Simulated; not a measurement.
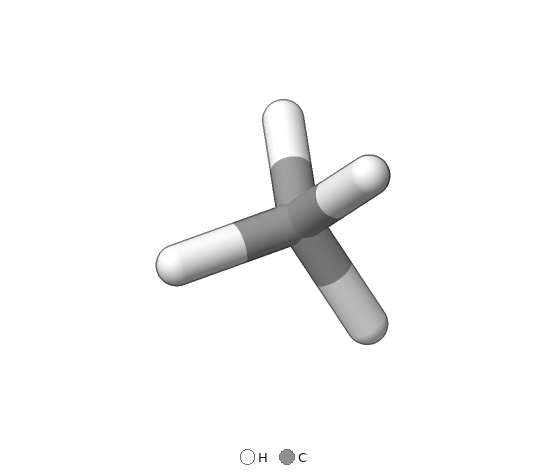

A stick model of a molecule.

Computed geometry: PBE0-D4/def2-TZVP optimisation.

Count the atoms of each element.

Answer. CH₄, 5 atoms: 1 carbon and 4 hydrogen.

Count the bonded pairs by element.

Answer. 4 C–H. Sticks follow a distance rule.

Which point group does it belong to?

Answer. Td.

How many atoms are distinct by symmetry?

Answer. 2: 4 H, 1 C.

The parts below concern this one geometry. Atoms keep their numbers from picture to picture.

Shape

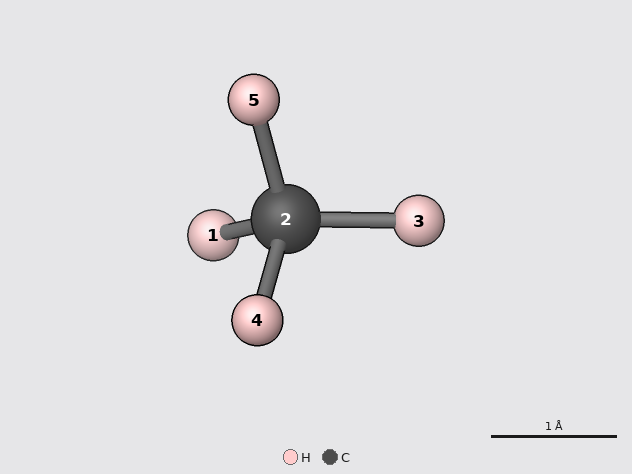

Atoms carry their numbers in the input.

Give these bond angles: H1–C2–H3.

```json
{"angle": "H1–C2–H3", "degrees": "109.5"}
```

Vibrations

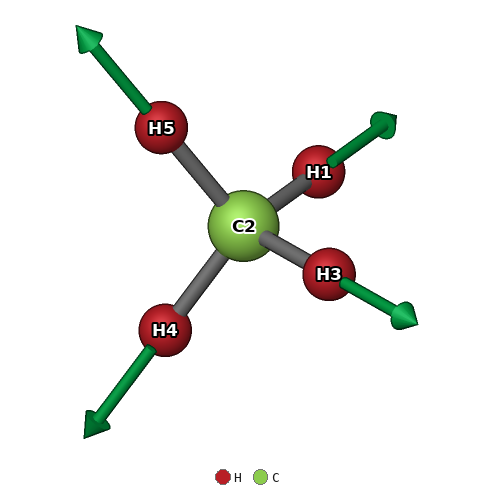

The arrows show one normal mode. Harmonic vibrations computed with RKS PBE0-D4/def2-TZVP at a stationary point of the same level.

What kind of motion is it?

Answer. Mostly in-phase stretching of 4 C–H bonds.

At what wavenumber does it lie?

Answer. 3047 cm⁻¹; it is mode 6 of 9 counted from the lowest.

Thermal motion

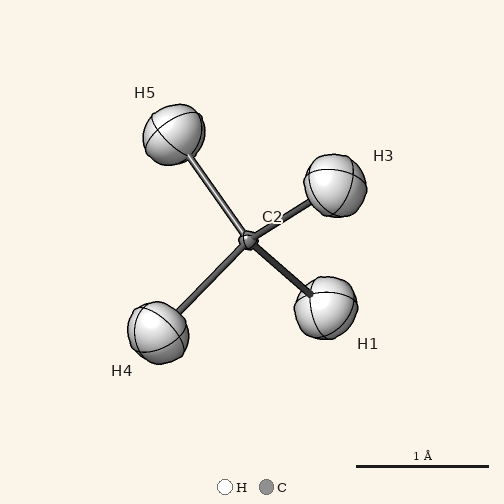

Displacement ellipsoids at the 50 % level, enlarged 2 times, from the internal vibrations of the free molecule (harmonic, no overall translation or rotation; no half-axis is drawn under 0.075 Å). Vibrations computed with RKS PBE0-D4/def2-TZVP. Temperature: 0 K (zero-point motion alone).

Which atom moves most?

Answer. H1, H3, H4, H5, with U_eq = 0.0061 Å².

List U_eq and the three principal root-mean-square amplitudes for each kind of atom.

| atom | U_eq (Å²) | rms amplitudes (Å) |
| --- | --- | --- |
| H1, H3, H4, H5 | 0.0061 | 0.071, 0.081, 0.081 |
| C2 | 0.00021 | 0.014, 0.014, 0.014 |

Charges

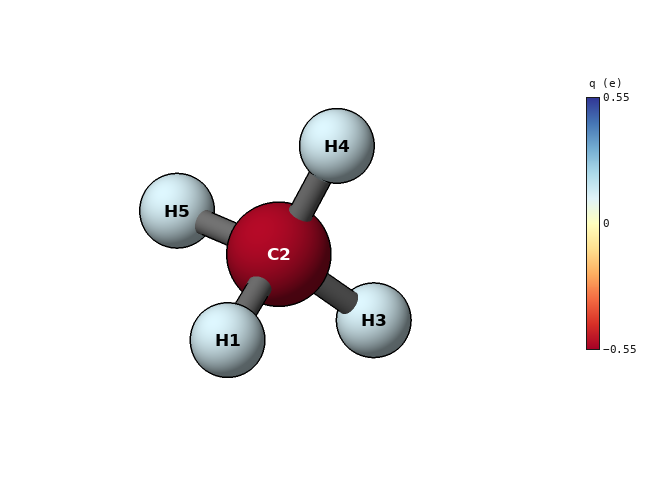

Atoms are coloured by their Mulliken charges. Method: RKS PBE0-D4/def2-TZVP.

Give the Mulliken charges atom by atom.

| atom | value (e) |
| --- | --- |
| H1 | 0.13 |
| C2 | −0.53 |
| H3 | 0.13 |
| H4 | 0.13 |
| H5 | 0.13 |

Mulliken values depend strongly on the basis set and can even reverse the polarity of a bond.

Wall-clock times with 5 atoms in the input: PBE0-D4/def2-TZVP relaxation, 1.1 s; PBE0-D4/def2-TZVP vibrational analysis, 2.6 s. They ran on 4 threads (processor not recorded). This isn't a like-for-like benchmark. The program was a development build.
